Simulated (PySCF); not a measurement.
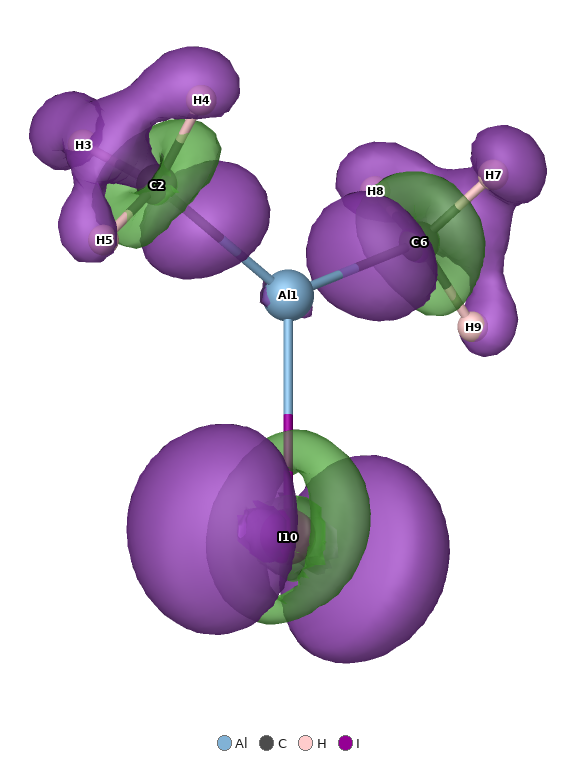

AlMe2I (C$_{2}$H$_{6}$AlI). Fukui function f⁻ = ρ(N) − ρ(N−1) at fixed geometry, surfaces at ±0.02 e/Å³ (purple positive, green negative).

Level of theory: PBE/def2-SVPD (PySCF), at a geometry from GFN2-xTB. Core potentials replace the inner electrons of I; spin–orbit coupling isn't included. No frequency check shows the geometry to be a minimum. GFN2-xTB bond lengths at metals and heavier atoms can be off by up to 0.1 Å and shapes distorted, which carries into these values.

The calculation's input:

```python
import numpy as np
from pyscf import gto, scf, dft
from pyscf.scf import atom_ks, atom_hf
from scipy.linalg import block_diag

def solve(mol, dm0=None, hcore=None):
    mf = (dft.UKS if mol.spin else dft.RKS)(mol, xc='pbe')
    mf.grids.level = 3
    mf = mf.density_fit(auxbasis='def2-universal-jkfit')
    mf.conv_tol, mf.max_cycle = 1e-8, 80
    if hcore is not None:
        mf.get_hcore = lambda *args: hcore
    mf.kernel(dm0)
    if not mf.converged:
        mf = mf.newton().run(mf.mo_coeff, mf.mo_occ, max_cycle=30)
    assert mf.converged, 'SCF not converged'
    return mf

mol = gto.M(atom='''
Al    -1.40479     0.00005    -0.00065
C     -2.26804    -1.78659     0.00066
H     -2.83324    -1.98023    -0.91786
H     -2.98048    -1.90863     0.82392
H     -1.53116    -2.59474     0.09398
C     -2.26842     1.78633     0.00002
H     -2.83348     1.97985     0.91865
H     -2.98105     1.90822    -0.82310
H     -1.53174     2.59463    -0.09345
I      1.13532     0.00003     0.00004
''', basis='def2-svpd', ecp={'I': 'def2-svpd'}, charge=0, spin=0, verbose=4)
mf = solve(mol)
out = dict(e0=mf.e_tot, dm0=mf.make_rdm1(), c=mf.mo_coeff, occ=mf.mo_occ, eps=mf.mo_energy)
for name, dq, spin in [('cation', 1, 1), ('anion', -1, 1)]:
    ion = mol.copy().set(charge=mol.charge + dq, spin=spin).build()
    mi = solve(ion)
    if spin and dq > 0 and mol.nao < 130:
        c, _, stable, _ = mi.stability(return_status=True)
        if not stable:
            mi = solve(ion, mi.make_rdm1(c, mi.mo_occ))
    print(name, 'vertical energy change / eV', (mi.e_tot - mf.e_tot) * 27.211386)
    out.update({'e_' + name: mi.e_tot, 'dm_' + name: mi.make_rdm1(), 's2_' + name: mi.spin_square()[0], 'eps_' + name: mi.mo_energy, 'occ_' + name: mi.mo_occ})
# spherically averaged free atoms, for the promolecule
atom_ks.AtomSphAverageRKS.init_guess_by_vsap = lambda self, mol=None: self.init_guess_by_minao(mol)  # core potentials
atm = atom_ks.get_atm_nrks(mol, xc='pbe')
pro = block_diag(*[(atm[a[0]][2] * atm[a[0]][3]) @ atm[a[0]][2].T for a in mol._atom])
np.savez('result.npz', pro=pro, **out)
```

Command:

```sh
OMP_NUM_THREADS=1 python input.py
```

The run took 14 min on 1 thread of Intel(R) Xeon(R) Processor @ 2.50GHz (Skylake/Cascade Lake), on a shared host, peak memory 0.72 GiB.

Partitions, critical points and surface values were worked out afterwards from this run's density.

On which atoms does the density change most on removal of an electron?

Answer. f⁻ (Hirshfeld-condensed) is largest on I10 (0.49); the vertical ionisation energy is 8.95 eV (the stability of the cation's solution wasn't checked). Condensed values hint at sites of electrophilic attack but needn't mark the atom that reacts. Orbital relaxation makes it negative in places (0.14 e in all).
